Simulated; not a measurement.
# La on Cu(111): the work function

The potential energy of an electron, averaged over planes parallel to the surface, for a clean slab of Cu(111) and one with La on its upper face (PBE). Zero is each slab's Fermi level.

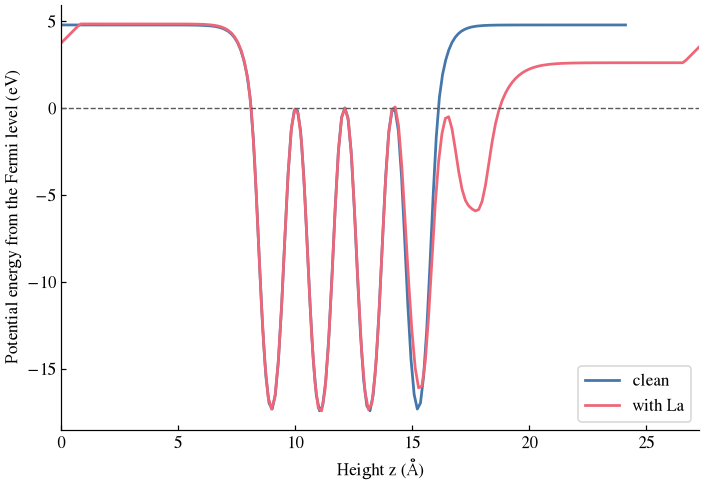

There is one La atom to 22.6 Å² of surface. La lowers the work function of the covered face from 4.79 to 2.61 eV; the bare lower face of the same slab stays at 4.84 eV. A drop means that the layer carries a dipole with its positive end outwards, of 0.27 e Å for each adsorbate. The slopes at the cell's edges are the counter-step of the dipole correction.

Values given without a source come from calculations.

Run times and hardware (PBE, cutoff 420 eV), all on 4 threads of Arm Neoverse V1, shared host:

| run | formula | atoms | k-mesh | wall time |
| --- | --- | --- | --- | --- |
| relaxation of atoms | Cu | 4 | 12×12×1 | 4.4 s |
| relaxation of atoms and DOS | LaCu16 | 17 | 6×6×1 | 5.6 min |
